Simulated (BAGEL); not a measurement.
**RI-MP2/6-31G(d) (density fitting with cc-pvqz-jkfit, spherical functions) run of C5H11N (cyclopentylamine)**

Aim: the energy change on altering one bond length of C5H11N (cyclopentylamine) at RI-MP2/6-31G* (density fitting with cc-pvqz-jkfit, spherical functions), from 2 runs. 

Program for the calculation: BAGEL 1.2.2.

3 further runs of the same task are left out: 3 set aside as unsound or not needed.

## (1) The system as given

C5H11N has 17 atoms, charge 0, and is taken as a singlet. As SMILES, `NC1CCCC1`. The coordinates come from a PBE0-D4/def2-TZVP relaxation. This is one conformer, not always the lowest.

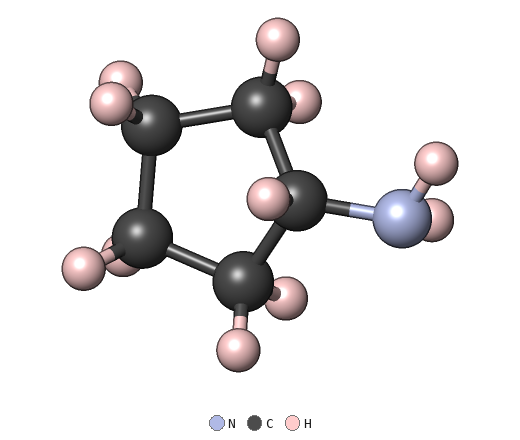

The structure, seen from a chosen angle (nitrogen light blue, carbon dark grey, hydrogen pink).

## (2) A single-point energy at RI-MP2/6-31G(d) (density fitting with cc-pvqz-jkfit, spherical functions)

Input file job.json:

```json
{ "bagel": [

{
  "title": "molecule",
  "basis": "6-31gs.json",
  "df_basis": "cc-pvqz-jkfit",
  "angstrom": "true",
  "geometry": [
    { "atom": "N", "xyz": [       0.078430,      -1.999880,       1.073150 ] },
    { "atom": "C", "xyz": [       0.284580,      -0.628120,       0.655630 ] },
    { "atom": "C", "xyz": [       0.798810,      -0.371370,      -0.762480 ] },
    { "atom": "C", "xyz": [       0.561930,       1.121590,      -0.962150 ] },
    { "atom": "C", "xyz": [      -0.726990,       1.432220,      -0.165450 ] },
    { "atom": "C", "xyz": [      -1.006610,       0.184610,       0.686010 ] },
    { "atom": "H", "xyz": [       0.946390,      -2.520460,       1.038300 ] },
    { "atom": "H", "xyz": [      -0.568200,      -2.461000,       0.442180 ] },
    { "atom": "H", "xyz": [       0.996070,      -0.178700,       1.361310 ] },
    { "atom": "H", "xyz": [       0.191390,      -0.957200,      -1.464080 ] },
    { "atom": "H", "xyz": [       1.841340,      -0.669270,      -0.902090 ] },
    { "atom": "H", "xyz": [       1.402910,       1.685630,      -0.548810 ] },
    { "atom": "H", "xyz": [       0.483790,       1.402360,      -2.014090 ] },
    { "atom": "H", "xyz": [      -1.564690,       1.649430,      -0.831030 ] },
    { "atom": "H", "xyz": [      -0.591440,       2.317620,       0.459040 ] },
    { "atom": "H", "xyz": [      -1.800200,      -0.419720,       0.231070 ] },
    { "atom": "H", "xyz": [      -1.327510,       0.412290,       1.703480 ] }
  ]
},

{
  "title": "hf"
},

{
  "title": "mp2",
  "ncore": 6
}

]}
```

The basis set 6-31G* is read from a file made from the Basis Set Exchange's data (not shown).

Started as:

```sh
$ BAGEL_NUM_THREADS=1 BAGEL job.json > job.out
```

The log of the run:

```text
* using 1 threads per process

  ===============================================================
  ===============================================================

  *** Geometry ***

  { "atom" : "N", "xyz" : [      0.148211,     -3.779225,      2.027960 ] },
  { "atom" : "C", "xyz" : [      0.537778,     -1.186975,      1.238961 ] },
  { "atom" : "C", "xyz" : [      1.509532,     -0.701788,     -1.440878 ] },
  { "atom" : "C", "xyz" : [      1.061894,      2.119498,     -1.818200 ] },
  { "atom" : "C", "xyz" : [     -1.373812,      2.706504,     -0.312655 ] },
  { "atom" : "C", "xyz" : [     -1.902217,      0.348862,      1.296371 ] },
  { "atom" : "H", "xyz" : [      1.788418,     -4.762979,      1.962103 ] },
  { "atom" : "H", "xyz" : [     -1.073742,     -4.650616,      0.835599 ] },
  { "atom" : "H", "xyz" : [      1.882300,     -0.337694,      2.572503 ] },
  { "atom" : "H", "xyz" : [      0.361675,     -1.808846,     -2.766710 ] },
  { "atom" : "H", "xyz" : [      3.479628,     -1.264737,     -1.704703 ] },
  { "atom" : "H", "xyz" : [      2.651116,      3.185379,     -1.037101 ] },
  { "atom" : "H", "xyz" : [      0.914231,      2.650076,     -3.806078 ] },
  { "atom" : "H", "xyz" : [     -2.956836,      3.116971,     -1.570419 ] },
  { "atom" : "H", "xyz" : [     -1.117660,      4.379667,      0.867460 ] },
  { "atom" : "H", "xyz" : [     -3.401885,     -0.793156,      0.436659 ] },
  { "atom" : "H", "xyz" : [     -2.508630,      0.779115,      3.219111 ] },

  Number of auxiliary basis functions:     1197

  Since a DF basis is specified, we compute 2- and 3-index integrals:
    o Being stored without compression. Storage requirement is 0.108 GB

  Number of basis functions:      106
  Number of electrons      :       48

    * METHOD: MOLECULE                             1.86

  *** RHF ***

  === Nuclear Repulsion ===
   255.4509914450

      * DIIS with orbital gradients will be used.

  === RHF iteration (6-31gs.json) ===
      0       -249.97057965          0.01545748           0.33
      1       -250.14734606          0.00636895           0.32
      2       -250.18079833          0.00166021           0.32
      3       -250.18324188          0.00019493           0.32
      4       -250.18328000          0.00006883           0.32
      5       -250.18328567          0.00001525           0.32
      6       -250.18328620          0.00000590           0.32
      7       -250.18328627          0.00000193           0.32
      8       -250.18328628          0.00000054           0.32
      9       -250.18328628          0.00000018           0.32
     10       -250.18328628          0.00000006           0.32
     11       -250.18328628          0.00000002           0.32
     12       -250.18328628          0.00000001           0.32
    * SCF iteration converged.

    * Permanent dipole moment:
           (   -0.214343,     0.008278,     0.509296) a.u.

    * METHOD: HF                                   4.82

  *** RHF ***

  === Nuclear Repulsion ===
   255.4509914450

      * DIIS with orbital gradients will be used.

  === RHF iteration (6-31gs.json) ===
      0       -250.18328628          0.00000000           0.32
    * SCF iteration converged.

    * Permanent dipole moment:
           (   -0.214343,     0.008278,     0.509296) a.u.

  === DF-MP2 calculation ===

    * freezing 6 orbitals
    * 3-index integral transformation done
    * assembly done

      MP2 correlation energy:   -0.8087936037      0.28

      MP2 total energy:       -250.9920798821

    * METHOD: MP2                                  0.96

  ===============================================================
```

Wall time 8.1 s (1 thread of Arm Neoverse V2, shared host); peak memory 0.35 GiB.

## (3) The distorted shape at the same level

Input file mp2.json:

```json
{ "bagel": [

{
  "title": "molecule",
  "basis": "6-31gs.json",
  "df_basis": "cc-pvqz-jkfit",
  "angstrom": "true",
  "geometry": [
    { "atom": "N", "xyz": [       0.016589,      -2.411383,       1.198398 ] },
    { "atom": "C", "xyz": [       0.284580,      -0.628120,       0.655630 ] },
    { "atom": "C", "xyz": [       0.798810,      -0.371370,      -0.762480 ] },
    { "atom": "C", "xyz": [       0.561930,       1.121590,      -0.962150 ] },
    { "atom": "C", "xyz": [      -0.726990,       1.432220,      -0.165450 ] },
    { "atom": "C", "xyz": [      -1.006610,       0.184610,       0.686010 ] },
    { "atom": "H", "xyz": [       0.884549,      -2.931963,       1.163548 ] },
    { "atom": "H", "xyz": [      -0.630041,      -2.872503,       0.567428 ] },
    { "atom": "H", "xyz": [       0.996070,      -0.178700,       1.361310 ] },
    { "atom": "H", "xyz": [       0.191390,      -0.957200,      -1.464080 ] },
    { "atom": "H", "xyz": [       1.841340,      -0.669270,      -0.902090 ] },
    { "atom": "H", "xyz": [       1.402910,       1.685630,      -0.548810 ] },
    { "atom": "H", "xyz": [       0.483790,       1.402360,      -2.014090 ] },
    { "atom": "H", "xyz": [      -1.564690,       1.649430,      -0.831030 ] },
    { "atom": "H", "xyz": [      -0.591440,       2.317620,       0.459040 ] },
    { "atom": "H", "xyz": [      -1.800200,      -0.419720,       0.231070 ] },
    { "atom": "H", "xyz": [      -1.327510,       0.412290,       1.703480 ] }
  ]
},

{
  "title": "hf"
},

{
  "title": "mp2",
  "ncore": 6
}

]}
```

The basis set 6-31G* is read from a file made from the Basis Set Exchange's data (not shown).

Started as:

```sh
$ BAGEL_NUM_THREADS=1 BAGEL mp2.json > mp2.out
```

The log of the run:

```text
* using 1 threads per process

  ===============================================================
  ===============================================================

  *** Geometry ***

  { "atom" : "N", "xyz" : [      0.031349,     -4.556853,      2.264644 ] },
  { "atom" : "C", "xyz" : [      0.537778,     -1.186975,      1.238961 ] },
  { "atom" : "C", "xyz" : [      1.509532,     -0.701788,     -1.440878 ] },
  { "atom" : "C", "xyz" : [      1.061894,      2.119498,     -1.818200 ] },
  { "atom" : "C", "xyz" : [     -1.373812,      2.706504,     -0.312655 ] },
  { "atom" : "C", "xyz" : [     -1.902217,      0.348862,      1.296371 ] },
  { "atom" : "H", "xyz" : [      1.671555,     -5.540607,      2.198787 ] },
  { "atom" : "H", "xyz" : [     -1.190605,     -5.428244,      1.072284 ] },
  { "atom" : "H", "xyz" : [      1.882300,     -0.337694,      2.572503 ] },
  { "atom" : "H", "xyz" : [      0.361675,     -1.808846,     -2.766710 ] },
  { "atom" : "H", "xyz" : [      3.479628,     -1.264737,     -1.704703 ] },
  { "atom" : "H", "xyz" : [      2.651116,      3.185379,     -1.037101 ] },
  { "atom" : "H", "xyz" : [      0.914231,      2.650076,     -3.806078 ] },
  { "atom" : "H", "xyz" : [     -2.956836,      3.116971,     -1.570419 ] },
  { "atom" : "H", "xyz" : [     -1.117660,      4.379667,      0.867460 ] },
  { "atom" : "H", "xyz" : [     -3.401885,     -0.793156,      0.436659 ] },
  { "atom" : "H", "xyz" : [     -2.508630,      0.779115,      3.219111 ] },

  Number of auxiliary basis functions:     1197

  Since a DF basis is specified, we compute 2- and 3-index integrals:
    o Being stored without compression. Storage requirement is 0.108 GB

  Number of basis functions:      106
  Number of electrons      :       48

    * METHOD: MOLECULE                             1.86

  *** RHF ***

  === Nuclear Repulsion ===
   245.8097530909

      * DIIS with orbital gradients will be used.

  === RHF iteration (6-31gs.json) ===
      0       -249.89012771          0.01577405           0.33
      1       -250.06821608          0.00748618           0.32
      2       -250.11527347          0.00192384           0.32
      3       -250.11881491          0.00062300           0.32
      4       -250.11910957          0.00009649           0.32
      5       -250.11913275          0.00003213           0.32
      6       -250.11913595          0.00001038           0.32
      7       -250.11913624          0.00000387           0.32
      8       -250.11913628          0.00000084           0.32
      9       -250.11913628          0.00000031           0.32
     10       -250.11913628          0.00000013           0.32
     11       -250.11913628          0.00000004           0.32
     12       -250.11913628          0.00000002           0.32
     13       -250.11913628          0.00000001           0.32
    * SCF iteration converged.

    * Permanent dipole moment:
           (   -0.219486,    -0.354017,     0.703509) a.u.

    * METHOD: HF                                   5.14

  *** RHF ***

  === Nuclear Repulsion ===
   245.8097530909

      * DIIS with orbital gradients will be used.

  === RHF iteration (6-31gs.json) ===
      0       -250.11913628          0.00000001           0.32
    * SCF iteration converged.

    * Permanent dipole moment:
           (   -0.219486,    -0.354017,     0.703510) a.u.

  === DF-MP2 calculation ===

    * freezing 6 orbitals
    * 3-index integral transformation done
    * assembly done

      MP2 correlation energy:   -0.8164275104      0.28

      MP2 total energy:       -250.9355637879

    * METHOD: MP2                                  0.96

  ===============================================================
```

Run time: 8.4 s. Hardware: 1 thread of Arm Neoverse V2, shared host; peak memory 0.35 GiB.

## (4) Outcome

At RI-MP2/6-31G* (density fitting with cc-pvqz-jkfit, spherical functions), 6 core orbitals frozen:

| quantity | value |
| --- | --- |
| first shape: total energy | -250.99208 Eh |
| first shape: correlation energy (6 core orbitals frozen) | -808.8 mEh |
| distorted shape: total energy | -250.93556 Eh |
| distorted shape: correlation energy (6 core orbitals frozen) | -816.4 mEh |
| energy change with the N1–C2 bond stretched from 1.449 to 1.883 Å | 1.538 eV |

In words: With the N1–C2 bond stretched from 1.449 to 1.883 Å the energy rises by 1.54 eV (148 kJ/mol). The first shape isn't relaxed at this level, so the change isn't measured from a minimum.
